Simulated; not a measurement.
## Generalised stacking fault on (111) (glide set) of a GaP-AlP solid solution (72 atoms): a reference run and its variants

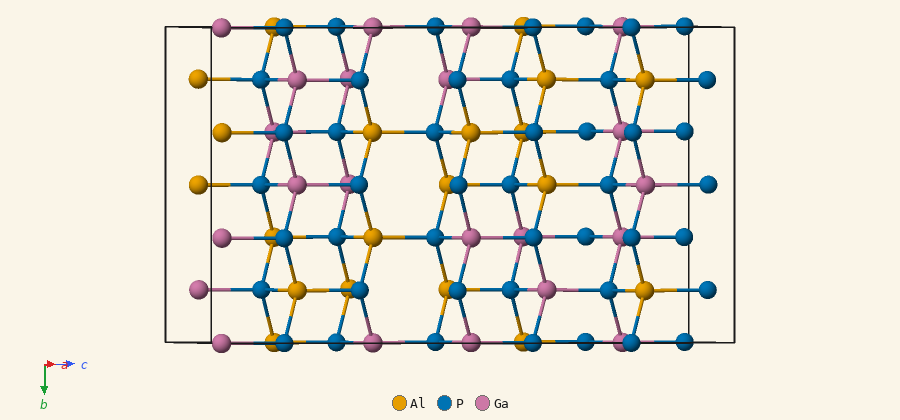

The cell (aluminium orange, phosphorus blue, gallium pink). Some periodic images of atoms are drawn too.

The cell holds 72 atoms: 18 Al, 36 P and 18 Ga. Cell: a = 6.683 Å, b = 11.576 Å, c = 19.305 Å, α = 90.0°, β = 81.7°, γ = 90.0°. It derives from GaP and AlP. Zinc-blende GaP lattice (a = 5.4569 Å, the value set for the mixture), cell with z along [111], 1 x 3 x 2 periods; the third cell vector is tilted by 0.417 of 1/2[11-2] and lengthened by 0.2 Å, so the cell holds one fault (glide set); displaced by a Gaussian of 0.01 Å; 18 of 36 Ga sites given to Al at random (lattice constant by Vegard's rule between GaP and AlP).

Geometry: as built.

Reference run: Kohn-Sham DFT, PBE, PAW (set soft_2), plane waves, cutoff 420 eV, k-mesh 5×3×2, gaussian smearing of 0.025 eV.

```
r.m.s. force component                           : 1.862 eV/Å
pressure                                         : 3.972 GPa
gap (highest filled to lowest empty level) : 0.6642 eV
SCF cycles                                       : 9
time                                             : 11 min on 4 threads of Arm Neoverse V1, shared host
```

**Question.** The cell is repeated and solved at Γ. How do error, time and memory go?
- plane waves, 72 atoms (1×1×1)
- support functions, 72 atoms (1×1×1)
- plane waves, 144 atoms (2×1×1)
- support functions, 144 atoms (2×1×1)

Differences are against the typed cell on a 5×3×2 mesh, which samples like Γ on 2160 atoms (r.m.s. force component 1.86 eV/Å, gap 0.664 eV). Every repeated cell is solved at Γ, and forces are averaged over the copies of each atom. Hardware: 4 threads of Arm Neoverse V1, shared host.

| atoms | repeats | basis | Δ force, r.m.s. (meV/Å) | Δ energy (meV/atom) | less plane waves of the same size (meV/atom) | gap (eV) | spread among copies (meV/Å) | SCF cycles | time | host memory (GiB) |
| --- | --- | --- | --- | --- | --- | --- | --- | --- | --- | --- |
| 72 | 1×1×1 | plane waves | 122 | 22.1 | - | - | - | 9 | 12 s | 1.6 |
| 72 | 1×1×1 | support functions | 122 | 21.3 | -0.86 | 0.787 | - | 13 | 1.7 min | 3.0 |
| 144 | 2×1×1 | plane waves | 22.0 | 36.6 | - | - | 0 | 8 | 53 s | 4.4 |
| 144 | 2×1×1 | support functions | 22.0 | 35.7 | -0.86 | 0.790 | 0 | 14 | 3.4 min | 5.3 |

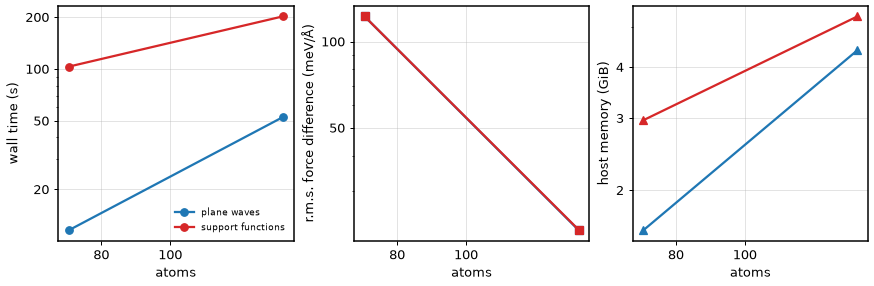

Time, error and memory against the number of atoms.

Repeating the cell at Γ samples more k-points: in plane waves the energy difference from the dense mesh goes from 22.1 meV/atom at 72 atoms to 36.6 at 144, and the force difference from 122 to 22 meV/Å. At equal size the support functions lie 0.86 meV/atom below plane waves, likely because their grid holds more waves than 420 eV; no run tests this. At the largest size the support functions' forces differ from the reference by 1.2 % of the r.m.s. force, which holds the difference of sampling between the two as well as that of the basis. In some support-function runs the search for missed states was left out or partial.

[Logs are printed without paths, hosts, clocks, repeated set-up lines and the standing remarks that a program may print on its own settings, such as how far it seeks lower states.]

[Hosts, paths, dates, database ids (printed as entryN), source tags and the programs' standing remarks are cut or masked in the printed files.]
